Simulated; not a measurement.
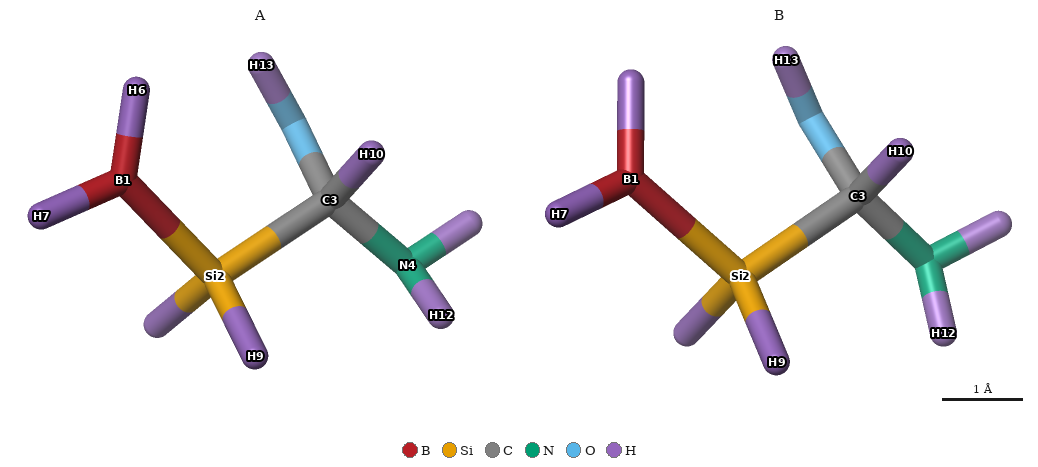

Two geometries of CH8BNOSi (coarse preliminary run), drawn at one scale. One is the start of a relaxation, the other its converged end. Style: stick. Shown at a tilt.

Method: RKS PBE-D4/def2-SVP. (force threshold 0.03 eV/Å; at most 200 steps)

Q: Which one is relaxed?

A: Structure B is the relaxed one. The start comes from a force field. An H atom moves most after the best rigid fit: 0.51 Å. Largest moves by element: H 0.51 Å, O 0.16 Å, B 0.15 Å, C 0.13 Å, Si 0.13 Å, N 0.09 Å. Among the contacts that change: B–Si 1.919 → 2.010 Å, C–Si 1.851 → 1.934 Å, B–H 1.143 → 1.221 Å, H–N 1.099 → 1.025 Å. Among the angles between lasting bonds that change: C–N–H 104.0° → 112.2°, H–Si–H 112.7° → 107.0°, H–N–H 103.5° → 108.1°. Over 12 accepted moves (14 points after the start) the energy falls by 48.4 kJ/mol. The largest force component goes from 3.9 to 0.017 eV/Å. The line search rejected the trial steps at points 9, 13 of the run, counted from 0. Cost: 23 s on 4 threads of Arm Neoverse V1 (shared host).
